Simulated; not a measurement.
# Ge2Sb2O: one candidate of a structure search, part 3 of 3

Aim: relax a trial structure of Ge2Sb2O and see where it ends.

DFT PBE, scalar-relativistic, plane waves, PAW. The steps go on from the part before.

## Step 4: Final relaxation

The end of the coarse run is made exact in the group found at a tolerance of 0.06 Å and reduced to its primitive cell.

Contents of input.yaml:

```yaml
crystal:
  lattice:
    - [4.0723048155, 0.0, 0.0]
    - [0.0, 4.0723048155, 0.0]
    - [0.0, 0.0, 7.0999815579]
  atoms:
    - { symbol: Ge, position: [0.5, 0.5, 0.1768154616] }
    - { symbol: Ge, position: [0.5, 0.5, 0.8231845384] }
    - { symbol: Sb, position: [0.0, 0.5, 0.5] }
    - { symbol: Sb, position: [0.5, 0.0, 0.5] }
    - { symbol: O, position: [0.0, 0.0, 0.0] }
basis:
  ecutwfc: 420
kpoints:
  mp_grid: { grid: [10, 10, 6] }
hamiltonian:
  xc: pbe
scf:
  occupations: { method: gaussian, width: 0.1 }
output:
  forces: true
  stress: true
  eigenvalues: true
  write_density: true
  write_potential: true
  elf: true
  volumetric_format: npy
relax:
  adjacent_minimum: "off"
  f_tol: 0.01
  max_steps: 80
  cell: { stress_tol: 0.05 }
```

The run is started by

```sh
dft run input.yaml --threads 1 --pin off --max-ram 2560MiB --backend cpu --events-out ev --progress --plain --runs-dir out
```

The program printed (excerpt; [...] marks lines left out):

```text
Warning: RAYON_NUM_THREADS=1 ignored (pool sized by the plan → 1); use --threads N
[...]
Pseudopotentials: kind: paw
Pseudopotential: Ge, paw, valence charge 14, recommended cutoff 420 eV (normal), Ge.paw
Pseudopotential: Sb, paw, valence charge 15, recommended cutoff 420 eV (normal), Sb.paw
Pseudopotential: O, paw, valence charge 6, recommended cutoff 420 eV (normal), O.paw
Functional definition: PBE
[...]
Crystal: 5 atoms, lattice volume = 117.744 Å³
[...]
  cell:  # Å, volume = 119.2394 Å³
    - [4.09375063280935, 0.0, 0.0]
    - [0.0, 4.09375063280935, 0.0]
    - [0.0, 0.0, 7.115032432443677]
  atoms:
    - { symbol: Ge, position: [0.5, 0.5, 0.17632312258068308] }
    - { symbol: Ge, position: [0.5, 0.5, 0.8236768774193169] }
    - { symbol: Sb, position: [-3.002020183268325e-38, 0.5, 0.5] }
    - { symbol: Sb, position: [0.5, 5.311266478090112e-38, 0.5] }
    - { symbol: O, position: [5.2419890892454594e-37, -7.389588143429722e-38, 0.0] }
```

Wall time 1.8 min (1 thread of Intel Xeon Platinum 8259CL at 2.50GHz (Skylake/Cascade Lake), shared host); peak memory 0.67 GiB.

Step by step:

| step | energy from step 1 (eV/cell) | largest force component (eV/Å) | pressure (GPa) | volume (Å³) |
| --- | --- | --- | --- | --- |
| 1 | 0.0000 | 0.0912 | 0.75 | 117.74 |
| 2 | 0.0041 | 0.1398 | -0.79 | 120.94 |
| 3 | -0.0029 | 0.0107 | -0.01 | 119.27 |
| 4 | -0.0030 | 0.0041 | 0.00 | 119.24 |
| 5 | -0.0042 | 0.0042 | 0.02 | 119.24 |

Step 1 is the start. Step 5 repeats the geometry before it on a plane-wave basis chosen anew for that cell, so its energy need not be comparable with the rows above. Step 2 was tried and not accepted.

|  | before | after | change |
| --- | --- | --- | --- |
| a (Å) | 4.072 | 4.094 | +0.5 % |
| b (Å) | 4.072 | 4.094 | +0.5 % |
| c (Å) | 7.100 | 7.115 | +0.2 % |
| volume (Å³/atom) | 23.55 | 23.85 | +1.3 % |
| shortest distance (Å) | 2.511 | 2.509 | -0.1 % |
| space group (0.01 Å) | P4/mmm | P4/mmm | same |

The run keeps the 16 symmetry operations of the start, so it could not have lowered the symmetry.

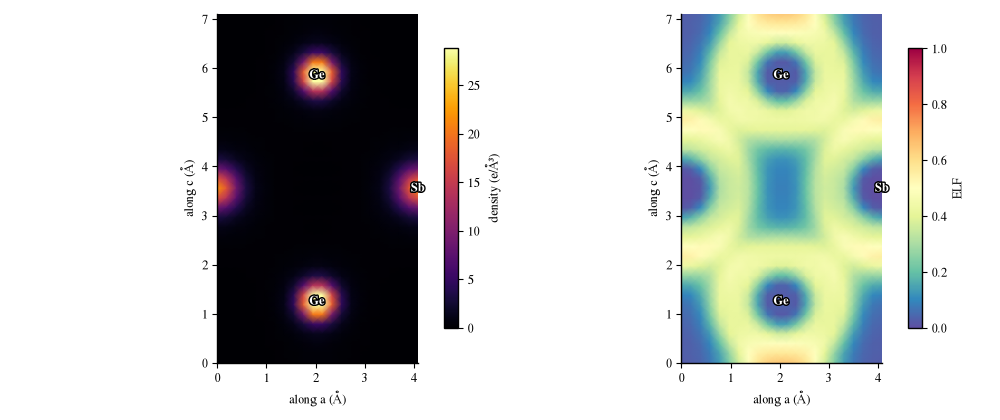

Density (left) and ELF (right) in a lattice plane of the grid's cell (edges 4.09 and 7.12 Å, at 0.500 of the third edge), which holds Ge and Sb. Only atoms in the plane are labelled; the density scale stops at 28.80 e/Å³. Both are smooth fields of the valence electrons: close to the nuclei they are not physical.

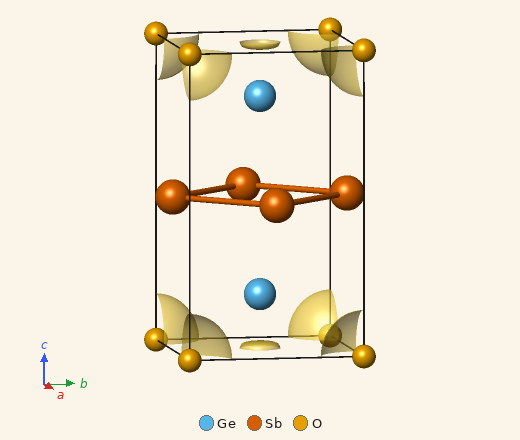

Surface of ELF = 0.59, drawn in one cell.

The highest ELF values outside the cores: 0.85 in the shell around O, 0.6 Å from O; 0.65 on the Ge–Ge line, 1.3 Å from Ge; 0.55 beside Sb, off the lines to its neighbours, 1.4 Å from Sb.

## Step 5: Changing settings: ecutwfc 500 eV

Contents of input.yaml:

```yaml
crystal:
  lattice:
    - [4.0937506328, 0.0, 0.0]
    - [0.0, 4.0937506328, 0.0]
    - [0.0, 0.0, 7.1150324324]
  atoms:
    - { symbol: Ge, position: [0.5, 0.5, 0.1763231226] }
    - { symbol: Ge, position: [0.5, 0.5, 0.8236768774] }
    - { symbol: Sb, position: [0.0, 0.5, 0.5] }
    - { symbol: Sb, position: [0.5, 0.0, 0.5] }
    - { symbol: O, position: [0.0, 0.0, 0.0] }
basis:
  ecutwfc: "500 eV"
kpoints:
  mp_grid: { grid: [10, 10, 6] }
hamiltonian:
  xc: pbe
scf:
  occupations: { method: gaussian, width: 0.1 }
output:
  forces: true
  eigenvalues: true
  stress: true
```

The run is started by

```sh
dft run input.yaml --threads 1 --pin off --max-ram 2560MiB --backend cpu --events-out ev --progress --plain --runs-dir out
```

The program printed (excerpt; [...] marks lines left out):

```text
Warning: RAYON_NUM_THREADS=1 ignored (pool sized by the plan → 1); use --threads N
[...]
[... 5 set-up lines as earlier in the session ...]
[...]
Crystal: 5 atoms, lattice volume = 119.239 Å³
[...]
  atom   2  Ge    -0.00000000     0.00000000    -0.00411271
  atom   3  Sb     0.00000000     0.00000000     0.00000000
  atom   4  Sb     0.00000000    -0.00000000    -0.00000000
  atom   5  O      0.00000000     0.00000000     0.00000000
[...]
--- Stress (GPa, compression-positive) ---
        0.012661      -0.000000       0.000000
       -0.000000       0.012661       0.000000
        0.000000       0.000000       0.009745
  P = ⅓ Tr σ = 0.0117 GPa (0.117 kbar)
--- Band table (eV; the first three rows and the last of 84) ---
[...]
```

It took 24 s on 1 thread of Intel Xeon Platinum 8259CL at 2.50GHz (Skylake/Cascade Lake), shared host; peak memory 0.68 GiB.

| run | ending | energy change | pressure (GPa) | gap (eV) | force (eV/Å) | cycles | time |
| --- | --- | --- | --- | --- | --- | --- | --- |
| step 4 | converged | 0 | 0.0 | 0.00 | 0.00 | - | 1.8 min |
| variant | converged | -2.1 meV/atom | 0.0 | 0.00 | 0.00 | 8 | 24 s |

Changing the cutoff moves the energy by -2.1 meV/atom. More plane waves (500 against 420 eV) lower the energy, so the reference carries about that much basis error.

## Step 6: Outcome

The summary covers parts 1 to 3. Changes of volume or cell count from the first structure of part 1.

```
                                                              quantity                                                                      value
                                symmetry at the end (tolerance 0.05 Å)                                               space group P4/mmm (No. 123)
                                                     conventional cell  a = 4.094 Å, b = 4.094 Å, c = 7.115 Å, α = 90.00°, β = 90.00°, γ = 90.00°
                                                                volume                                                              23.85 Å³/atom
energy over the elements (uncorrected; H, N, O, F and Cl as molecules)                                                              +0.61 eV/atom
                                                       gap on the mesh                                                               none (metal)
```

In words: The space group P4/mmm (No. 123) is kept, and the volume per atom grows by 0.9 % from the first guess. The formation energy is positive, so the separate elements lie lower. No finished test with a distortion of lower symmetry is shown, so the end may be a saddle point. Spin-orbit coupling is left out for Sb.
